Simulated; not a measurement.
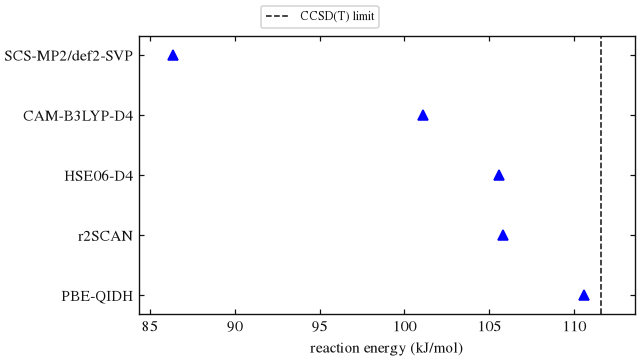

Electronic reaction energy of CH₇GeNO ([CH3][GeH]([NH2])[OH]) + InN₂H₅O ([NH2][In]([NH2])[OH]) → CH₇InN₂O (C[O][In]([NH2])[NH2]) + GeNH₅O ([NH2][GeH2][OH]) (SMILES in brackets) at several levels (functionals in def2-TZVPP unless a basis is named), isolated molecules at PBE0-D4 triple-zeta geometries, minima by their frequencies, no zero-point or thermal terms. The line is frozen-core CCSD(T) at the basis limit (MP2 extrapolated from triple and quadruple zeta, plus CCSD(T) less MP2 in a smaller set). PBE-QIDH holds a correlation term that converges slowly with the basis, so part of the distance to the limit is basis error. No dispersion term is added to r2SCAN and PBE-QIDH. The distance of SCS-MP2/def2-SVP to the limit includes basis error. Core potentials past Kr.

Question: Which level comes closest to the line (CCSD(T) limit), and which misses most?

Answer: Closest PBE-QIDH (110.6 kJ/mol), against 111.6 kJ/mol; farthest SCS-MP2/def2-SVP (86.4 kJ/mol).

Question: What range do the values span, the line included?

Answer: From 86.4 kJ/mol (SCS-MP2/def2-SVP) to 111.6 kJ/mol (CCSD(T) limit).

Known limits of this run: no scalar relativity up to krypton; outer-core shells are correlated without core-valence functions, which makes the correlated values less sure; spin-orbit coupling is left out, and with In it can shift these values; one conformer of each flexible molecule.
